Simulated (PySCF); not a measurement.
## Electronic structure of C2H9O2Si3 (SMILES CC(=O)[SiH]O[SiH2][SiH3]) (doublet) in real space

```xyz
16

C     2.6769    0.5393    0.9140
C     1.3422    0.1461    0.3291
O     0.6260    0.9839   -0.2635
Si    0.7333   -1.5901    0.3604
O    -0.7032   -1.7860   -0.2976
Si   -1.8875   -0.9275   -1.1198
Si   -1.9876    1.2359   -0.3411
H     3.1167   -0.2767    1.4802
H     3.3580    0.8305    0.1146
H     2.5456    1.4067    1.5594
H     1.1008   -2.7678    1.1059
H    -3.0015   -1.8465   -0.8543
H    -1.4957   -1.1456   -2.5185
H    -1.5950    1.3959    1.0628
H    -3.4364    1.5620   -0.3349
H    -1.4001    2.2489   -1.2080
```

Geometry: GFN2-xTB.

Method: UKS B3LYP, pcH-1 on C H O Si, non-relativistic, mean-field spin-orbit, GIAO in PySCF 2.14.0, density-fitted response routines.

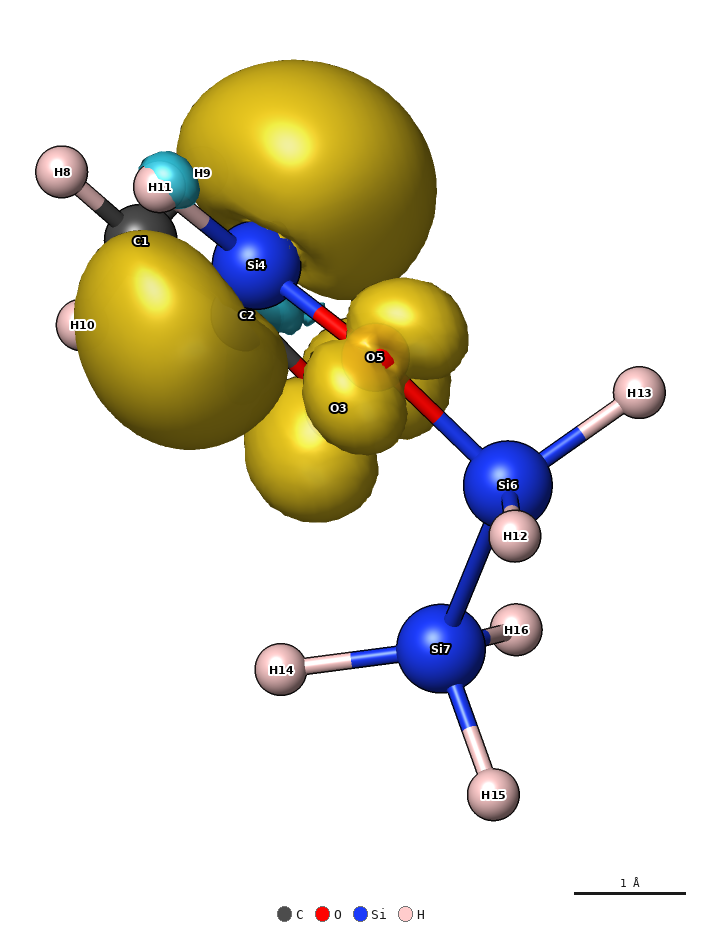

Figure 1. Isosurfaces of the spin density at +0.015 (yellow) and −0.015 e/Å³ (cyan), seen at an oblique angle.

> Which atoms carry the spin?

The unpaired spin (1 electron) lies mostly on Si4 (about 0.5), O3 (about 0.2), C2 (about 0.1) and O5 (about 0.1), in electrons by Hirshfeld's partition.

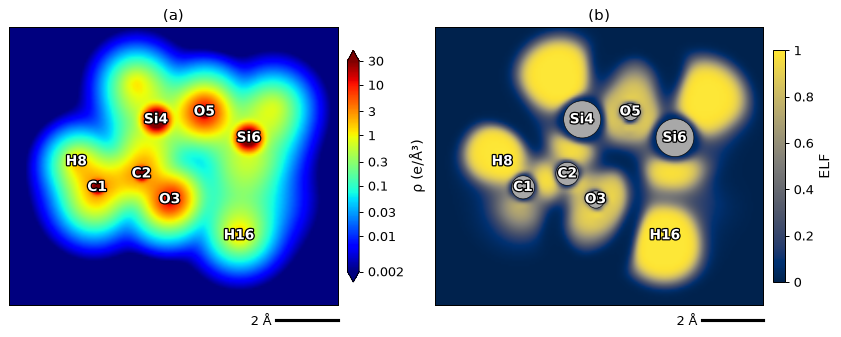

Figure 2. (a) total electron density; (b) electron localisation function on the plane of atoms C2, Si4 and O5. Grey discs cover the atomic cores in the ELF map.

> Describe what can be read from this map.

The plane passes through C, O, Si and H nuclei. C–O (1.25 Å): the density is about 3 e/Å³ at the midpoint; the ELF peaks at about 0.85 between the atoms: a polar covalent bond. C–C (1.51 Å): ρ is about 1.7 e/Å³ halfway; the ELF peaks at about 0.95 between the atoms: a shared electron pair. Si–O (1.59 Å): ρ at the midpoint is about 1.2 e/Å³; the ELF peaks at about 0.85 between the atoms, as expected for a polar covalent bond. C–Si (1.84 Å): the density is about 1 e/Å³ at the midpoint; the ELF peaks at about 0.95 between the atoms; localised, covalent bonding. C–H (1.09 Å): ρ at the midpoint is about 2 e/Å³; the ELF climbs to about 1 towards the hydrogen, as it does in any bond to H (a covalent bond by its length). The ELF also peaks beside O3 and O5, away from the bonds: non-bonding electrons, paired or unpaired.

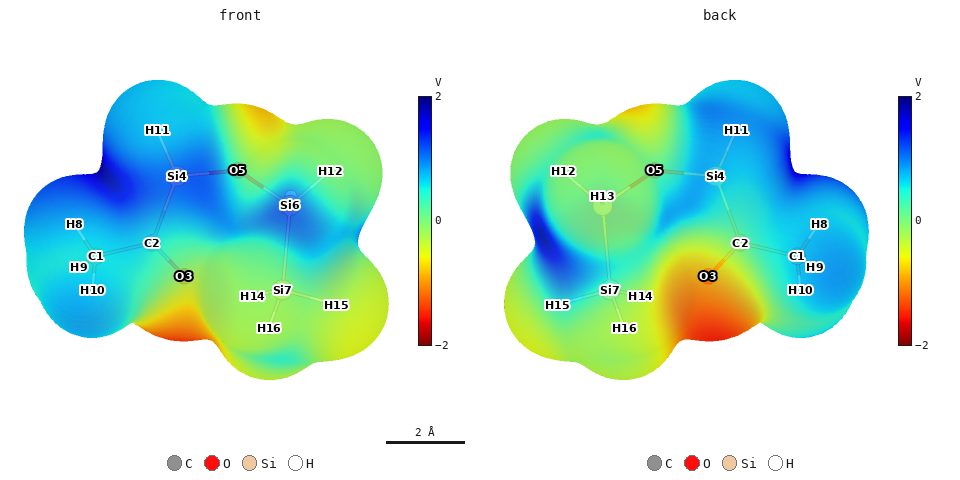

Figure 3. The electrostatic potential painted on the density surface at 0.002 e/bohr³, seen from the front and from behind; red is negative and blue positive.

> Where is the surface potential most negative and most positive?

The most negative region (about −1.5 V) lies over O3, the most positive (about +1.8 V) over Si4 and Si6. O3 is a likely acceptor of a hydrogen bond.

Timing: the PySCF run behind this (16 atoms in its input) needed 2.4 min (wall time) on one thread of Arm Neoverse V1, with a peak memory of 1 GiB. The host was shared, so the time is rough.
